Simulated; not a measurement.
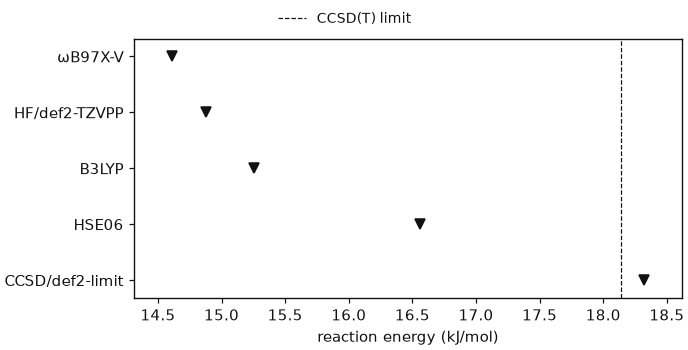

Electronic reaction energy of SnBrClF₂ ([F][Sn]([F])([Cl])[Br]) + HCl (Cl) → SnCl₂F₂ ([F][Sn]([F])([Cl])[Cl]) + HBr (Br) (SMILES in brackets) at several levels (functionals in def2-TZVPP unless a basis is named), isolated molecules at PBE0-D4 triple-zeta geometries, minima by their frequencies, no zero-point or thermal terms. The line is frozen-core CCSD(T) at the basis limit (MP2 extrapolated from triple and quadruple zeta, plus CCSD(T) less MP2 in a smaller set). No dispersion term is added to B3LYP and HSE06. Core potentials past Kr.

Question: Which level comes closest to the line (CCSD(T) limit), and which misses most?

Answer: Closest CCSD/def2-limit (18.3 kJ/mol), against 18.1 kJ/mol; farthest ωB97X-V (14.6 kJ/mol).

Question: What range do the values span, the line included?

Answer: From 14.6 kJ/mol (ωB97X-V) to 18.3 kJ/mol (CCSD/def2-limit).

Known limits of this run: no scalar relativity up to krypton; outer-core shells are correlated without core-valence functions, which makes the correlated values less sure; spin-orbit coupling is left out, and with Sn it can shift these values.
